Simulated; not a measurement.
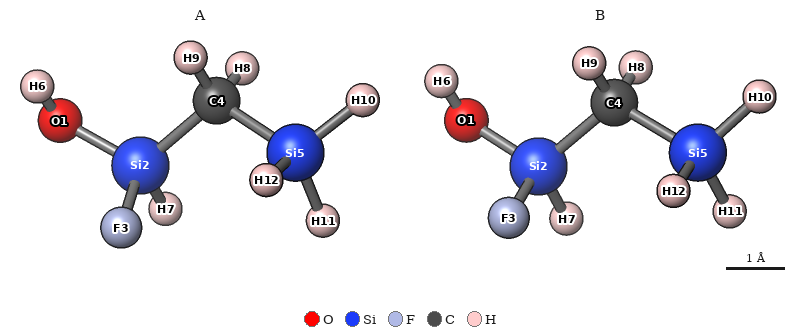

Two geometries of CH$_{7}$FOSi$_{2}$, drawn at one scale. One is the start of a relaxation, the other its converged end. The picture is a ball-and-stick view, seen from a free direction.

Level of theory: RKS PBE0-D4/def2-TZVP. Settings: force threshold 0.005 eV/Å; at most 150 steps.

Which geometry has the lower energy?

Structure B is the relaxed one. The start comes from PBE-D4/def2-SVP. Over 14 geometry steps the energy falls by 8.72 kJ/mol. Largest force component: 1.3 eV/Å at the start, 0.0027 eV/Å at the end. The largest moves after the best rigid fit, 0.30 Å, are those of F3 and H7. Largest moves by element: F 0.30 Å, H 0.30 Å, O 0.16 Å, Si 0.10 Å, C 0.09 Å. Some distances before and after: Si2–F3 1.646 → 1.601 Å, O1–Si2 1.667 → 1.633 Å, C4–Si5 1.901 → 1.878 Å, Si2–C4 1.873 → 1.851 Å. Bond angles that change, for instance: Si2–O1–H6 116.5° → 119.2°.

Timing: the PBE0-D4/def2-TZVP relaxation behind this (12 atoms in its input) took 72 s of wall time on 4 threads of Arm Neoverse V1. Launch command: `dft run in.yaml --threads 4 --pin off --events-out ev --progress --plain --max-ram 10444MiB`. The host was shared, and the program was a development build.
